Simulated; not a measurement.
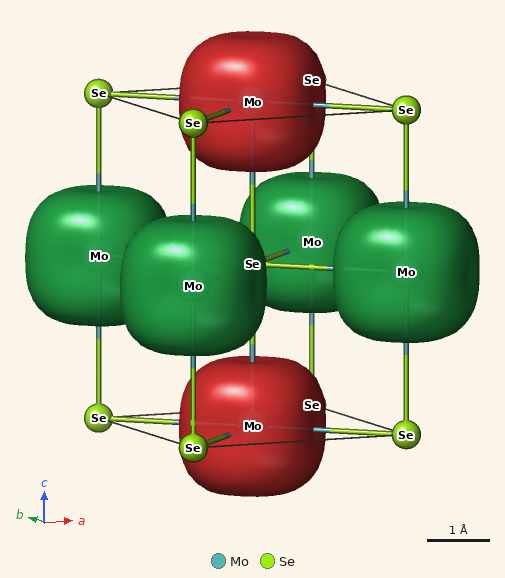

Figure. MoSe. Isosurfaces of the spin density at +0.1 (green) and −0.1 e/Å³ (red), seen slightly off an axis. Sticks mark near contacts.

Space group I4/mmm (the run itself found P4/mmm); started from the rocksalt prototype, which need not be the ambient phase; computed pressure about 3 GPa in this cell; spin-polarised.

All numbers below come from an electronic-structure code, DFT r2SCAN, scalar-relativistic, plane waves, PAW.

Core electrons are frozen (PAW), and the valence fields are smoothed inside the atomic spheres.

> Where is the spin, and how is it ordered?

The largest spin moments sit on Mo: +2.4 μB and −2.4 μB in one cell of 4 atoms: antiferromagnetic in this solution, which needn't be the ground state, with some nearest magnetic neighbours parallel and some opposed. The cell of the calculation (4 atoms) carries 0.0 μB of net spin moment.

The r2SCAN single point behind this (4 atoms in its input) took 46 s of wall time on 2 threads of Arm Neoverse V1, with a peak memory of 0.87 GiB. The host was shared, and the program was a development build.
